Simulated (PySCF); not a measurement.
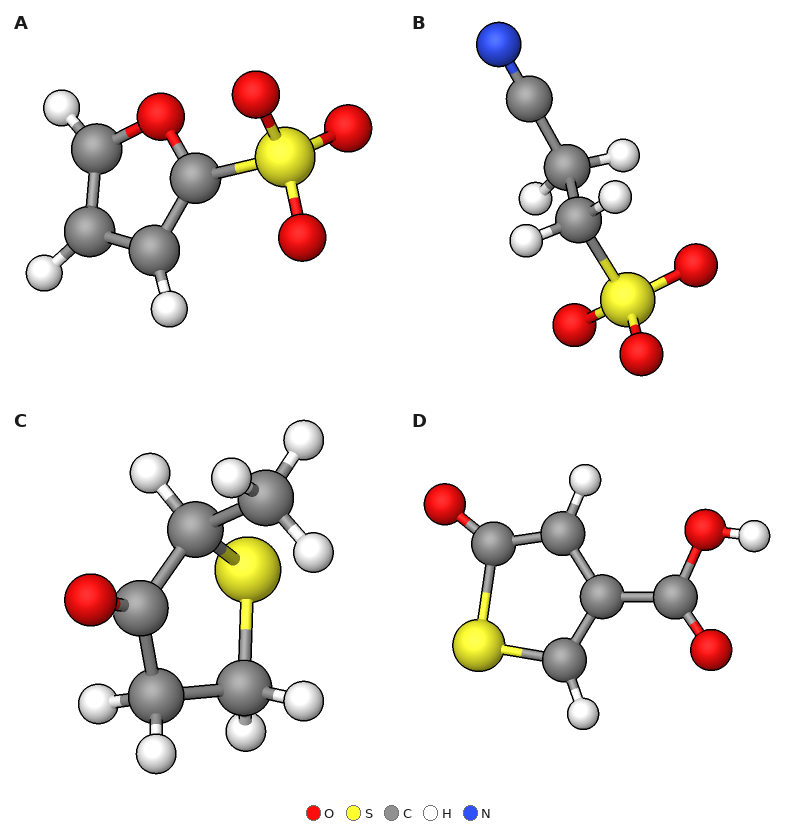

The picture comes from a calculation with PySCF.

```xyz
12
charge -1, multiplicity 1
O    -2.4426    0.4610   -0.7738
C    -1.5620   -0.1354   -0.1749
O    -1.8992   -1.2252    0.5790
C    -0.1570    0.1777   -0.1621
C     0.3422    1.2464   -0.8691
S     2.0396    1.4117   -0.6948
C     2.1225   -0.1020    0.4446
O     3.2028   -0.4547    0.8958
C     0.8291   -0.5510    0.5520
H    -2.8566   -1.3495    0.5036
H    -0.2120    1.9336   -1.4777
H     0.5944   -1.4131    1.1513
```

**Which panel shows the molecule in this file?**

D. The file holds C5H3O3S(-), `O=C(O)c1csc([O-])c1`.

Cost: 4 timed runs behind this (inputs of 12 to 15 atoms) took 34 to 49 s of wall time each, on one thread (processor not recorded).
